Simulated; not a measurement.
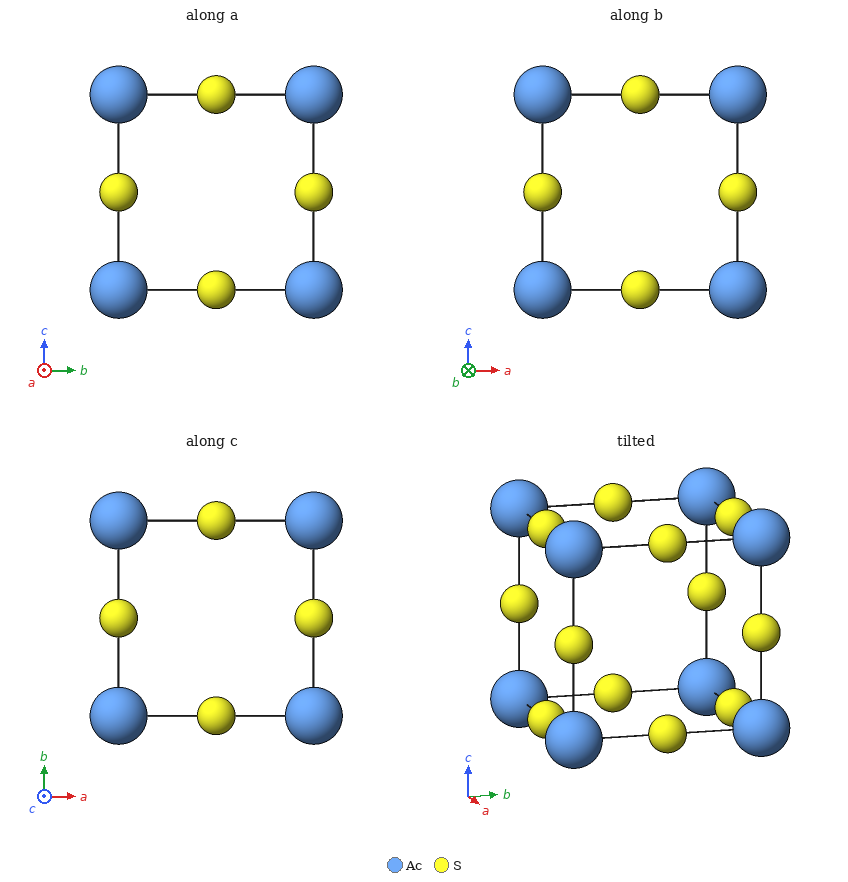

View along the a axis, along the b axis, along the c axis and slightly off an axis, drawn as a spheres-only model. The box is the conventional unit cell; atoms on or close to its faces, edges and corners are drawn wherever they repeat.

Lattice parameters: a = 5.6990 Å, b = 5.6990 Å, c = 5.6990 Å, α = 90.000°, β = 90.000°, γ = 90.000°.

**Give the atomic positions as a CIF with its space group and independent sites.**

```cif
data_structure
_symmetry_space_group_name_H-M 'P m -3 m'
_symmetry_Int_Tables_number 221
_cell_length_a 5.6990
_cell_length_b 5.6990
_cell_length_c 5.6990
_cell_angle_alpha 90.000
_cell_angle_beta 90.000
_cell_angle_gamma 90.000
_cell_volume 185.10
loop_
_atom_site_label
_atom_site_type_symbol
_atom_site_symmetry_multiplicity
_atom_site_Wyckoff_symbol
_atom_site_fract_x
_atom_site_fract_y
_atom_site_fract_z
_atom_site_occupancy
Ac1 Ac 1 a 0.0000 0.0000 0.0000 1
S1 S 3 d 0.5000 0.0000 0.0000 1
```

Provenance: a structure type filled with these elements by a generator (whether the compound takes this form wasn't checked). Earlier steps of the study may have refined or changed the cell and positions. A calculation with the program used it as input.

Cost: the PBEsol single point behind this (4 atoms in its input) took 2.1 s (wall time) on 4 threads of Arm Neoverse V2, with a peak memory of 0.85 GiB. Launch command: `dft run input.yaml --threads 4 --pin off --max-ram 4096MiB --backend cpu --events-out ev --progress --plain --runs-dir out`. The host was shared, and the program was a development build.
